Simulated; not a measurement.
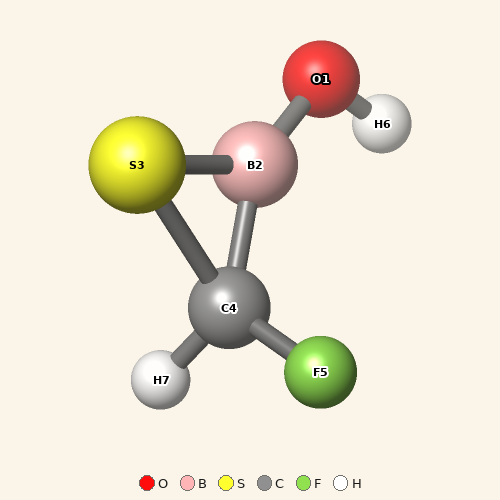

The system is CH₂BFOS (SMILES OB1SC1F) with the probe Ag+; the picture shows it without the atoms that are moved over the map. The probe is moved over the molecule's main plane. Coordinates scanned: (1) x of the probe's Ag atom; (2) y of the probe's Ag atom. Nothing is relaxed (molecule and probe rigid). Grid: 13 × 13 points. At 43 points there is no value (left out of the scan, as a rule where atoms come close). All energies are given in kJ/mol relative to the lowest grid point. Energies and slopes of some neighbouring points disagree (a jump in structure or state, or too coarse a mesh). Computed with RKS PBE-D4/def2-SVP.

Range: x of the probe's Ag atom from −4.98 to 4.98 Å; y of the probe's Ag atom from −4.98 to 4.98 Å.

What will the energy surface look like?

Answer. The lowest grid point is at x of the probe's Ag atom = 0.00 Å, y of the probe's Ag atom = 4.15 Å [nearest 1 S at 2.62 Å]. The highest grid point, x of the probe's Ag atom = 3.32 Å, y of the probe's Ag atom = −1.66 Å [nearest 1 H at 1.45 Å], lies 398 kJ/mol above the lowest.

```
y of the probe's Ag atom ↓, x of the probe's Ag atom →  −4.98  −4.15  −3.32  −2.49  −1.66  −0.83  0.00  0.83  1.66  2.49  3.32  4.15  4.98
                                                  4.98    114    113    108     97     80     65    60    67    83    99   109   113   114
                                                  4.15    115    112    100     75     38      9     0    12    44    79   101   111   114
                                                  3.32    115    109     87     42      7      –     –    90     5    48    89   107   114
                                                  2.49    114    104     72     20      –      –     –     –   121    21    71    99   111
                                                  1.66    111     93     54     37      –      –     –     –     –    26    44    83   105
                                                  0.83    103     75     49    321      –      –     –     –     –     –    51    56    95
                                                  0.00     94     57    178      –      –      –     –     –     –     –     –    43    88
                                                 −0.83     92     52    339      –      –      –     –     –     –     –     –    68    96
                                                 −1.66     97     63    117      –      –      –     –     –     –     –   398   104   114
                                                 −2.49    106     86     56    102    221    134   107     –     –     –   184   135   130
                                                 −3.32    112    105     90     76     78     99   128   159   184   172   152   143   137
                                                 −4.15    115    114    111    109    114    127   143   153   155   153   148   142   136
                                                 −4.98    116    117    119    121    126    133   141   146   148   146   142   137   131
```

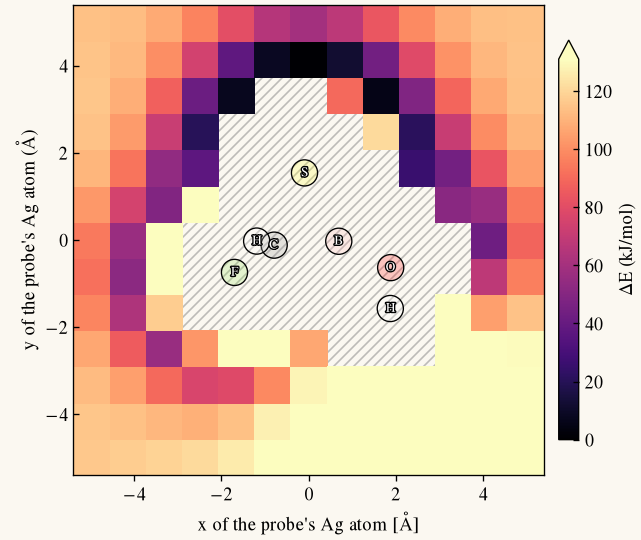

In the figure: one coloured cell a grid point, labelled circles for the molecule's atoms, projected on the plane, one colour for all values above the top of the scale, hatched blanks where no value was computed.

Time for the 126 points that were run: 33 min on 1 thread of Arm Neoverse N1, on a shared host.
